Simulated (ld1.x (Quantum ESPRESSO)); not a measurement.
# A TM potential for phosphorus, from input to tests

Task: generate the file, and judge it by its errors in other configurations, its logarithmic derivatives, its ghosts and its cutoff.

Program: ld1.x (Quantum ESPRESSO) 7.5. Reference atom: PBE, scalar-relativistic, spherical and spin-unpolarised. All values are calculated.

### 1 The design

Typed settings, in words:

- element: phosphorus (P, Z = 15)
- type: norm-conserving Troullier–Martins (Kleinman–Bylander form)
- frozen core: [He]
- valence charge: 13
- reference configuration: 2s2 2p6 3s2 3p2.5 (charge +0.5)
- partial waves: 2s (bound): rc 0.45 bohr; 2p (bound): rc 0.90 bohr; 3d channel at 0.2 Ry: rc 0.85 bohr
- occupied shells without a wave: 3p, 3s
- local potential: all-electron potential smoothed inside 0.85 bohr (lloc = -2)
- core correction: a·sin(br)/r model core inside 0.40 bohr

### 2 The generation run

Contents of P.in:

```
 &input
   title='P', zed=15., rel=1, dft='PBE', iswitch=3,
   config='[Ne] 3s2 3p2.5 3d-2',
   nld=3, rlderiv=1.00, eminld=-15.0, emaxld=5.0, deld=0.04
 /
 &inputp
   pseudotype=2, tm=.true., lloc=-2, rcloc=0.85,
   nlcc=.true., rcore=0.40,
   file_pseudopw='P.UPF', file_wfcaegen='ae.wfc', file_wfcncgen='nc.wfc', file_beta='beta', file_chi='chi'
 /
3
2S  1  0   2.00   0.00  0.45  0.45  0.0
2P  2  1   6.00   0.00  0.90  0.90  0.0
3D  3  2  -2.00   0.20  0.85  0.85  0.0
 &test
   configts(1)='2s2 2p6 3s2 3p2.5'
 /
```

On the command line:

```
$ ld1.x < P.in > P.out
```

The output, P.out (without the banner and most projector matrices):

```text
     Program LD1 v.7.5
     --------------------------- All-electron run ----------------------------

     P
     scalar relativistic calculation

     atomic number is 15.00
     dft =PBE   lsd =0 sic =0 latt =0  beta=0.20 tr2=1.0E-14
     Exchange-correlation= PBE
                           (   1   4   3   4   0   0   0)
     mesh =1147 r(mesh) = 101.18493 a.u. xmin = -7.00 dx = 0.01250
     1 Ry =  13.60569312 eV, c = 137.03599908

     n l     nl                  e(Ry)          e(Ha)          e(eV)
     1 0     1S 1( 2.00)      -153.5575       -76.7788     -2089.2566
     2 0     2S 1( 2.00)       -13.1560        -6.5780      -178.9968
     2 1     2P 1( 6.00)        -9.5186        -4.7593      -129.5069
     3 0     3S 1( 2.00)        -1.3545        -0.6773       -18.4292
     3 1     3P 1( 2.50)        -0.7104        -0.3552        -9.6650

     final scf error:  7.6E-15 reached in  25 iterations

     Etot =    -683.528192 Ry,    -341.764096 Ha,   -9299.874818 eV

     Ekin =     685.688873 Ry,     342.844437 Ha,    9329.272385 eV
     Encl =   -1625.315002 Ry,    -812.657501 Ha,  -22113.537150 eV
     Eh   =     301.823912 Ry,     150.911956 Ha,    4106.523530 eV
     Exc  =     -45.725975 Ry,     -22.862988 Ha,    -622.133584 eV

     normalization and overlap integrals

     s(1S/1S) =  1.000000  <r> =   0.1036  <r2> =    0.0144  r(max) =   0.0675
     s(2S/2S) =  1.000000  <r> =   0.5196  <r2> =    0.3220  r(max) =   0.4187
     s(2P/2P) =  1.000000  <r> =   0.4852  <r2> =    0.2955  r(max) =   0.3559
     s(3S/3S) =  1.000000  <r> =   1.8589  <r2> =    4.0042  r(max) =   1.5557
     s(3P/3P) =  1.000000  <r> =   2.2422  <r2> =    5.9687  r(max) =   1.7851

     ------------------------ End of All-electron run ------------------------

     --------------------- Generating NC pseudopotential ---------------------

      Generating local potential from pseudized AE potential:
      Matching radius rcloc =   0.8500
      Enforcing V''(0)=0 (lloc=-2)

      Local pseudo, rcloc= 0.854 Estimated cut-off energy=    40.97 Ry

      Computing core charge for nlcc:

       r > 0.40 : true rho core
       r < 0.40 : rho core = a sin(br)/r    a=   2.00  b=   6.22

      Integrated core pseudo-charge :   4.52

      Wfc   2S  rcut= 0.446  Using Troullier-Martins method

      Wfc   2P  rcut= 0.898  Using Troullier-Martins method

      Wfc   3D  rcut= 0.854  Using Troullier-Martins method

     ------------------- End of pseudopotential generation -------------------

     [... the all-electron block is printed once more ...]


     Computing logarithmic derivative in   0.99822

       Warning: n=2, l=1 expected 0 nodes, found 1
       Setting wfc to zero for this iteration
       (This warning will only be printed once per wavefunction)

     Computing logarithmic derivative in   0.99822
     Computing the partial wave expansion
     R is outside the sphere for l=    0 j= 0.00
     R is outside the sphere for l=    1 j= 0.00
     R is outside the sphere for l=    2 j= 0.00

     ---------------------- Testing the pseudopotential ----------------------

     P
     scalar relativistic calculation

     atomic number is 15.00   valence charge is 13.00
     dft =PBE   lsd =0 sic =0 latt =0  beta=0.20 tr2=1.0E-14
     mesh =1147 r(mesh) = 101.18493 xmin = -7.00 dx = 0.01250

     n l     nl             e AE (Ry)        e PS (Ry)    De AE-PS (Ry)
     1 0     2S   1( 2.00)      -13.15603      -13.15688        0.00085
     2 1     2P   1( 6.00)       -9.51858       -9.51860        0.00002
     2 0     3S   1( 2.00)       -1.35452       -1.34546       -0.00906  !
     3 1     3P   1( 2.50)       -0.71036       -0.67701       -0.03335  !

     eps = 6.2E-15  iter = 14

     Etot =    -683.528192 Ry,    -341.764096 Ha,   -9299.874818 eV
     Etotps =  -248.139223 Ry,    -124.069612 Ha,   -3376.106123 eV

     Ekin =     166.499834 Ry,      83.249917 Ha,    2265.345647 eV
     Encl =    -423.660572 Ry,    -211.830286 Ha,   -5764.195726 eV
     Ehrt =     164.201988 Ry,      82.100994 Ha,    2234.081854 eV
     Ecxc =     -29.584976 Ry,     -14.792488 Ha,    -402.524103 eV
     (Ecc =      -2.847971 Ry,      -1.423985 Ha,     -38.748616 eV)
     Epseu=    -125.595497 Ry,     -62.797749 Ha,   -1708.813796 eV

     ---------------------- End of pseudopotential test ----------------------
```

Run time: 1 s. Hardware: 1 thread, shared host. This counts the later configuration tests of the new file too.

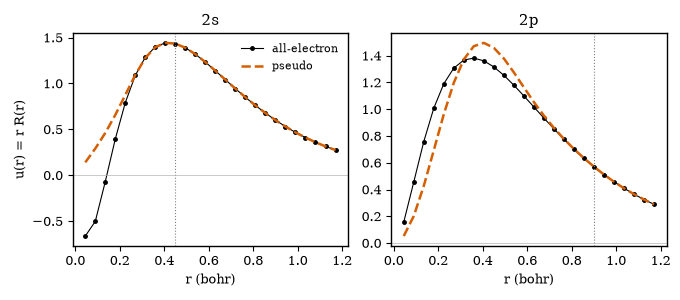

Bound waves of the atom and their pseudo partners (2s, 2p), with the matching radii dotted. The curves join 26 sampled radii.

### 3 Transferability test

Contents of P.test.in:

```
 &input
   title='P', zed=15., rel=1, dft='PBE', iswitch=2,
   config='[Ne] 3s2 3p2.5 3d-2'
 /
 &test
   file_pseudo='P.UPF', nconf=8,
   configts(1)='2s2 2p6 3s2 3p2.5',
   configts(2)='2s2 2p6 3s2 3p3',
   configts(3)='2s2 2p6 3s2 3p2',
   configts(4)='2s2 2p6 3s2 3p1',
   configts(5)='2s2 2p6 3s1 3p3',
   configts(6)='2s2 2p5 3s2 3p3',
   configts(7)='2s2 2p6 3s0 3p5',
   configts(8)='2s2 2p6 3s1 3p4'
 /
```

On the command line:

```
$ ld1.x < P.test.in > P.test.out
```

P.test.out, the pseudopotential blocks, each with the warnings that came before it:

```text
     Warning: n=2, l=1 expected 0 nodes, found 1
     ---------------------- Testing the pseudopotential ----------------------

     P
     scalar relativistic calculation

     atomic number is 15.00   valence charge is 13.00
     dft =PBE   lsd =0 sic =0 latt =0  beta=0.20 tr2=1.0E-14
     mesh =1147 r(mesh) = 101.18493 xmin = -7.00 dx = 0.01250

     n l     nl             e AE (Ry)        e PS (Ry)    De AE-PS (Ry)
     1 0     2S   1( 2.00)      -13.15603      -13.15688        0.00085
     2 1     2P   1( 6.00)       -9.51858       -9.51860        0.00002
     2 0     3S   1( 2.00)       -1.35452       -1.34546       -0.00906  !
     3 1     3P   1( 2.50)       -0.71036       -0.67701       -0.03335  !

     eps = 3.6E-15  iter = 14

     Etot =    -683.528192 Ry,    -341.764096 Ha,   -9299.874819 eV
     Etotps =  -248.139223 Ry,    -124.069612 Ha,   -3376.106120 eV

     Ekin =     166.499834 Ry,      83.249917 Ha,    2265.345651 eV
     Encl =    -423.660571 Ry,    -211.830286 Ha,   -5764.195724 eV
     Ehrt =     164.201988 Ry,      82.100994 Ha,    2234.081853 eV
     Ecxc =     -29.584976 Ry,     -14.792488 Ha,    -402.524102 eV
     (Ecc =      -2.847971 Ry,      -1.423985 Ha,     -38.748616 eV)
     Epseu=    -125.595498 Ry,     -62.797749 Ha,   -1708.813798 eV

     ---------------------- End of pseudopotential test ----------------------

     ---------------------- Testing the pseudopotential ----------------------

     P
     [...]
     n l     nl             e AE (Ry)        e PS (Ry)    De AE-PS (Ry)
     1 0     2S   1( 2.00)      -12.78814      -12.79751        0.00937  !
     2 1     2P   1( 6.00)       -9.15012       -9.15915        0.00903  !
     2 0     3S   1( 2.00)       -1.02672       -1.01883       -0.00789  !
     3 1     3P   1( 3.00)       -0.40475       -0.37328       -0.03146  !

     eps = 7.1E-15  iter = 23

     Etot =    -683.805637 Ry,    -341.902819 Ha,   -9303.649656 eV
     Etotps =  -248.400404 Ry,    -124.200202 Ha,   -3379.659672 eV
     dEtot_ae =      -0.277445 Ry
     dEtot_ps =      -0.261181 Ry,   Delta E=      -0.016264 Ry

     [...]
     ---------------------- End of pseudopotential test ----------------------

     ---------------------- Testing the pseudopotential ----------------------

     P
     [...]
     n l     nl             e AE (Ry)        e PS (Ry)    De AE-PS (Ry)
     1 0     2S   1( 2.00)      -13.56972      -13.56091       -0.00881  !
     2 1     2P   1( 6.00)       -9.93320       -9.92277       -0.01043  !
     2 0     3S   1( 2.00)       -1.71157       -1.70342       -0.00815  !
     3 1     3P   1( 2.00)       -1.04479       -1.01120       -0.03360  !

     eps = 4.5E-15  iter = 19

     Etot =    -683.090526 Ry,    -341.545263 Ha,   -9293.920070 eV
     Etotps =  -247.718326 Ry,    -123.859163 Ha,   -3370.379529 eV
     dEtot_ae =       0.437666 Ry
     dEtot_ps =       0.420897 Ry,   Delta E=       0.016769 Ry

     [...]
     ---------------------- End of pseudopotential test ----------------------

     ---------------------- Testing the pseudopotential ----------------------

     P
     [...]
     n l     nl             e AE (Ry)        e PS (Ry)    De AE-PS (Ry)
     1 0     2S   1( 2.00)      -14.51792      -14.48354       -0.03438  !
     2 1     2P   1( 6.00)      -10.88440      -10.84586       -0.03853  !
     2 0     3S   1( 2.00)       -2.49572       -2.49502       -0.00070
     3 1     3P   1( 1.00)       -1.78418       -1.75461       -0.02958  !

     eps = 3.9E-15  iter = 23

     Etot =    -681.683247 Ry,    -340.841624 Ha,   -9274.773072 eV
     Etotps =  -246.343097 Ry,    -123.171548 Ha,   -3351.668575 eV
     dEtot_ae =       1.844944 Ry
     dEtot_ps =       1.796126 Ry,   Delta E=       0.048818 Ry

     [...]
     ---------------------- End of pseudopotential test ----------------------

     ---------------------- Testing the pseudopotential ----------------------

     P
     [...]
     n l     nl             e AE (Ry)        e PS (Ry)    De AE-PS (Ry)
     1 0     2S   1( 2.00)      -13.67887      -13.69380        0.01492  !
     2 1     2P   1( 6.00)      -10.04133      -10.05634        0.01501  !
     2 0     3S   1( 1.00)       -1.76236       -1.76198       -0.00038
     3 1     3P   1( 3.00)       -1.08858       -1.05766       -0.03092  !

     eps = 7.7E-15  iter = 13

     Etot =    -682.420191 Ry,    -341.210095 Ha,   -9284.799698 eV
     Etotps =  -247.019970 Ry,    -123.509985 Ha,   -3360.877914 eV
     dEtot_ae =       1.108001 Ry
     dEtot_ps =       1.119253 Ry,   Delta E=      -0.011252 Ry

     [...]
     ---------------------- End of pseudopotential test ----------------------

     ---------------------- Testing the pseudopotential ----------------------

     P
     [...]
     n l     nl             e AE (Ry)        e PS (Ry)    De AE-PS (Ry)
     1 0     2S   1( 2.00)      -15.06303      -15.13846        0.07543  !
     2 1     2P   1( 5.00)      -11.53444      -11.54440        0.00996  !
     2 0     3S   1( 2.00)       -1.94490       -1.94193       -0.00297
     3 1     3P   1( 3.00)       -1.22023       -1.16277       -0.05746  !

     eps = 1.6E-15  iter = 13

     Etot =    -673.492212 Ry,    -336.746106 Ha,   -9163.328355 eV
     Etotps =  -238.072299 Ry,    -119.036150 Ha,   -3239.138648 eV
     dEtot_ae =      10.035980 Ry
     dEtot_ps =      10.066924 Ry,   Delta E=      -0.030944 Ry

     [...]
     ---------------------- End of pseudopotential test ----------------------

     ---------------------- Testing the pseudopotential ----------------------

     P
     [...]
     n l     nl             e AE (Ry)        e PS (Ry)    De AE-PS (Ry)
     1 0     2S   1( 2.00)      -13.00747      -13.05667        0.04920  !
     2 1     2P   1( 6.00)       -9.36763       -9.41964        0.05202  !
     2 0     3S   1( 0.00)       -1.12597       -1.12996        0.00399
     3 1     3P   1( 5.00)       -0.48451       -0.45504       -0.02947  !

     eps = 8.8E-15  iter = 22

     Etot =    -682.541430 Ry,    -341.270715 Ha,   -9286.449244 eV
     Etotps =  -247.078942 Ry,    -123.539471 Ha,   -3361.680266 eV
     dEtot_ae =       0.986762 Ry
     dEtot_ps =       1.060281 Ry,   Delta E=      -0.073519 Ry

     [...]
     ---------------------- End of pseudopotential test ----------------------

     ---------------------- Testing the pseudopotential ----------------------

     P
     [...]
     n l     nl             e AE (Ry)        e PS (Ry)    De AE-PS (Ry)
     1 0     2S   1( 2.00)      -12.90101      -12.92992        0.02891  !
     2 1     2P   1( 6.00)       -9.26213       -9.29221        0.03008  !
     2 0     3S   1( 1.00)       -1.07856       -1.07671       -0.00185
     3 1     3P   1( 4.00)       -0.44625       -0.41574       -0.03051  !

     eps = 7.0E-16  iter = 17

     Etot =    -683.178392 Ry,    -341.589196 Ha,   -9295.115554 eV
     Etotps =  -247.747000 Ry,    -123.873500 Ha,   -3370.769655 eV
     dEtot_ae =       0.349799 Ry
     dEtot_ps =       0.392223 Ry,   Delta E=      -0.042423 Ry

     [...]
     ---------------------- End of pseudopotential test ----------------------
```

The tests as a table, with energies relative to 2s2 2p6 3s2 3p2.5.

| valence configuration | charge | ΔE all-electron (eV) | error AE − PS (meV) |
| --- | --- | --- | --- |
| 2s2 2p6 3s2 3p3 | 0 | -3.775 | -221 |
| 2s2 2p6 3s2 3p2 | +1 | 5.955 | +228 |
| 2s2 2p6 3s2 3p1 | +2 | 25.102 | +664 |
| 2s2 2p6 3s1 3p3 | +1 | 15.075 | -153 |
| 2s2 2p5 3s2 3p3 | +1 | 136.546 | -421 |
| 2s2 2p6 3s0 3p5 | 0 | 13.426 | -1000 |
| 2s2 2p6 3s1 3p4 | 0 | 4.759 | -577 |

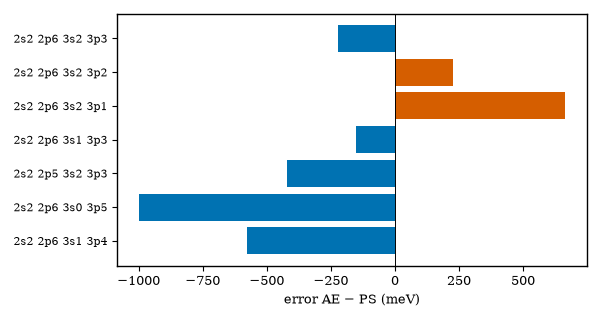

Error of the potential in each test configuration.

### 4 Does it scatter like the atom?

Taken from the files of the generation run. The phase is arctan(r·u′/u) with u = r·R, unwrapped, with energies in Ry. A pole is an energy at which the radial function vanishes at the test radius. The pseudo phase is shifted by a multiple of π to meet the all-electron one at the reference energy. Levels narrower than the energy grid can be missing from the poles. The last column is the largest difference on the grid between −1 and +1 Ry.

| channel | radius (bohr) | reference (Ry) | poles AE | poles PS | window around the reference with phases within 0.05 rad (Ry) | largest difference near zero (rad) |
| --- | --- | --- | --- | --- | --- | --- |
| s | 1.00 | -13.16 | -11.74 | -11.74 | the whole range | 0.010 |
| p | 1.00 | -9.52 | -8.31 | -8.29 | below 0.4 | 0.057 |
| d | 1.00 | 0.20 | none | none | the whole range | 0.000 |

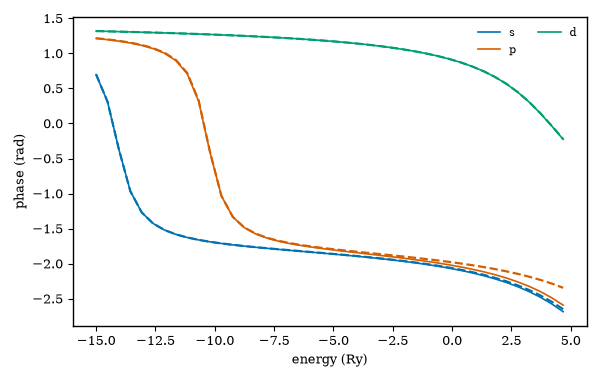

All-electron (solid) and pseudo (dashed) phases against energy.

### 5 Cutoff and ghost test in a Bessel basis

This step uses the generator's waves and projectors in a separate script. Basis: spherical Bessel functions vanishing at 20 bohr, q² up to the cutoff; potential fixed at the reference.

Even at 400 Ry an occupied level stays 18 mRy from its reference, so no cutoffs are read. The ghost test is not conclusive.

### 6 Summary of results

```
                                                quantity                           value
                                                 cutoffs                  not determined
                                            bound ghosts                  not determined
                       largest miss of a reference level                    454 meV (3p)
                            largest test error (AE − PS)  -1000 meV, for 2s2 2p6 3s0 3p5
largest phase difference near zero energy, channels read                       0.057 rad
```

Already in the reference configuration the 3p level is off by 454 meV; it has no partial wave or projector of its own. The worst unpolarised test, 2s2 2p6 3s0 3p5, is off by 1000 meV on 13.4 eV; by total energies transferability rates as poor. Even at 400 Ry an occupied level stays 18 mRy from its reference, so no cutoffs are read. Ghosts could not be judged. Near zero energy the largest phase difference among the channels read is 0.06 rad, in the p channel. These are tests on the free atom; a crystal test is still owed.
